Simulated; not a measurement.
CHAlBCl

Input file:

```
crystal:
  periodic: [false, false, false]
  atoms:
    - {symbol: C, position_ang: [-0.696861, 0.595120, 0.351213]}
    - {symbol: Al, position_ang: [0.743159, 1.834317, 0.868334]}
    - {symbol: B, position_ang: [-0.753664, -0.560232, 1.097573]}
    - {symbol: Cl, position_ang: [-0.562684, -1.855597, 2.177757]}
    - {symbol: H, position_ang: [-1.296298, 0.972439, -0.482978]}
basis:
  gaussian:
    orbitals: def2-TZVPD
hamiltonian:
  xc: {name: PBE0}
output:
  forces: true
  orbitals: {seedname: orbitals}
```

Launched as:

```sh
dft run input.yaml --threads 1 --pin off --max-ram 2610MiB --events-out events.jsonl --progress --plain --runs-dir runs
```

Geometry: r2SCAN-D4/def2-SVP.

Theory: isolated molecule in a Gaussian basis; Kohn-Sham density functional theory, functional PBE0.

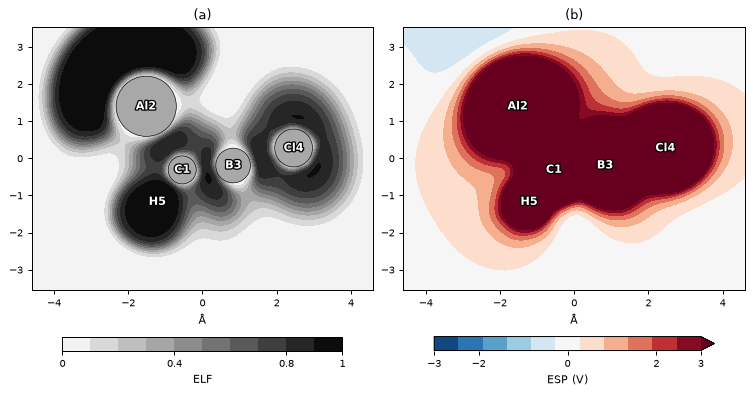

Figure 1. (a) electron localisation function; (b) molecular electrostatic potential on the molecular plane. Grey discs cover the atomic cores in the ELF map.

### What do the fields say about this system?

- Atoms in the plane: C, Al, B, Cl and H.
- C–B (1.38 Å): the ELF peaks at about 0.90 between the atoms: localised, covalent bonding.
- B–Cl (1.70 Å): the ELF peaks at about 0.90 between the atoms, as expected for a polar covalent bond.
- C–Al (1.97 Å): the ELF peaks at about 0.90 between the atoms, as expected for a shared but strongly polarised pair.
- C–H (1.09 Å): the ELF climbs to about 1 towards the hydrogen, as it does in any bond to H (a covalent bond by its length).
- The ELF also peaks beside Cl4, away from the bonds: lone-pair regions.
- In this plane, outside the dense part of the molecule, the potential is most negative (−0.6 V) near C1.

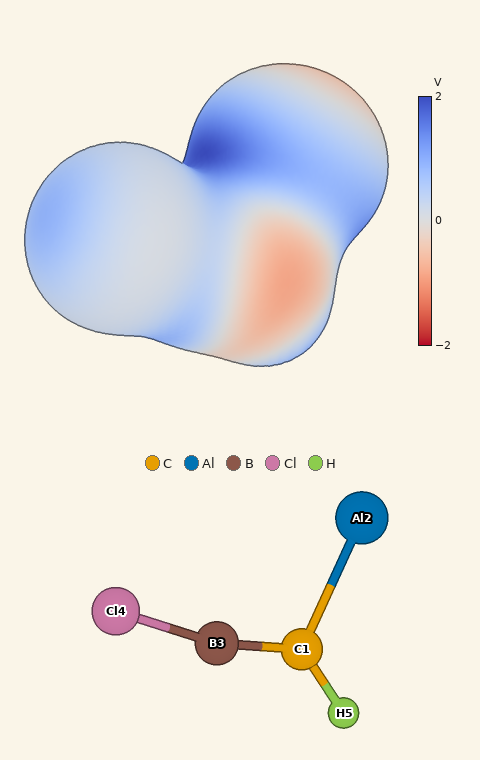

Figure 2. The molecular electrostatic potential painted on the density surface at 0.002 e/bohr³, seen at a tilt; the colour scale runs from red (negative) to blue (positive). The bare structure is drawn below in the same view.

### Where is the surface potential most negative and most positive?

The most negative region (about −0.8 V) lies over the π face of C1, the most positive (about +1.9 V) over Al2. Cl4 shows a σ-hole: about +0.9 V at the tip opposite its bond, against about +0.2 V on its flanks.

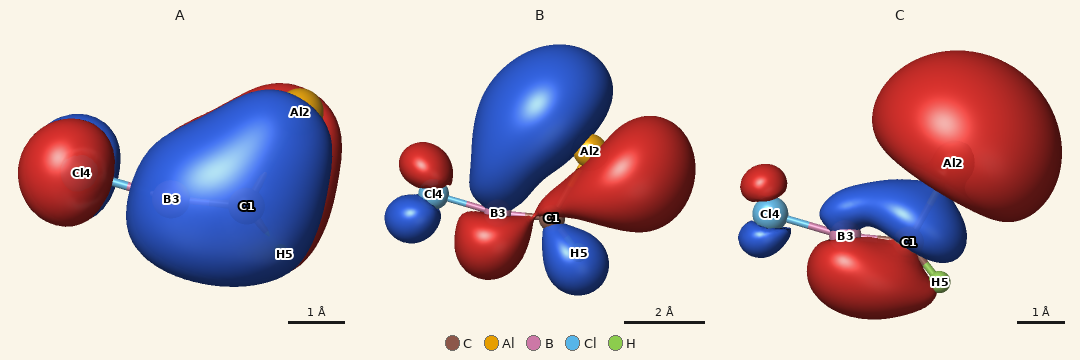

Figure 3. Three frontier orbitals at ±0.06 Å⁻³ᐟ² (blue and red are the two phases), in no order.

### Which picture is the HOMO−1, the HOMO and the LUMO?

A is the HOMO−1 (−6.89 eV). Its weight (Hirshfeld) is mainly on C1 (about 50 %), B3 (about 25 %), Al2 (about 15 %) and Cl4 (about 10 %); it changes sign across the molecular plane (π type); π-bonding across C1–B3; π-antibonding (a node) across B3–Cl4. C is the HOMO (−5.98 eV). Its weight (Hirshfeld) is mainly on Al2 (about 75 %), C1 (about 15 %) and B3 (about 10 %); it is symmetric in the molecular plane (an in-plane orbital: σ, lone-pair or in-plane π type). B is the LUMO (−1.75 eV). By Hirshfeld shares it lies mainly on Al2 (about 65 %), B3 (about 15 %), C1 (about 10 %) and Cl4 (about 5 %); it is symmetric in the molecular plane (an in-plane orbital: σ, lone-pair or in-plane π type).

### What is the HOMO–LUMO gap?

4.23 eV between the orbital energies.

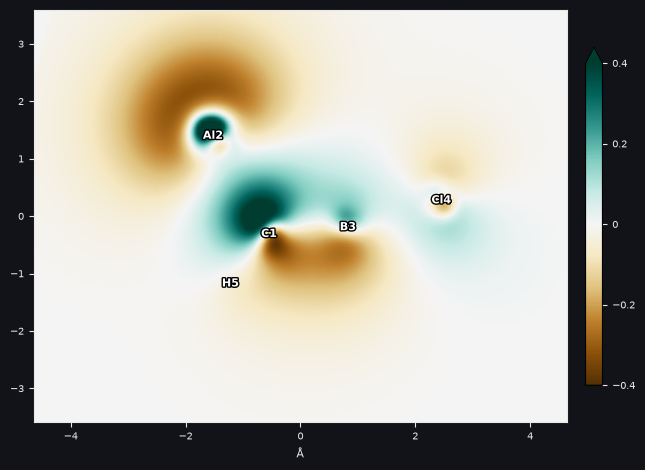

Figure 4. The HOMO on the molecular plane (values in Å⁻³ᐟ²; the overall sign is arbitrary).

### Describe this orbital and give its energy.

It lies mainly on Al2 (about 75 %), C1 (about 15 %) and B3 (about 10 %); it is symmetric in the molecular plane (an in-plane orbital: σ, lone-pair or in-plane π type). Its energy is −5.98 eV.

Cost: the run behind this (5 atoms in its input) needed 5.1 s of wall time on one thread of Intel Xeon Platinum 8488C (Sapphire Rapids). The host was shared, and the program was a development build.
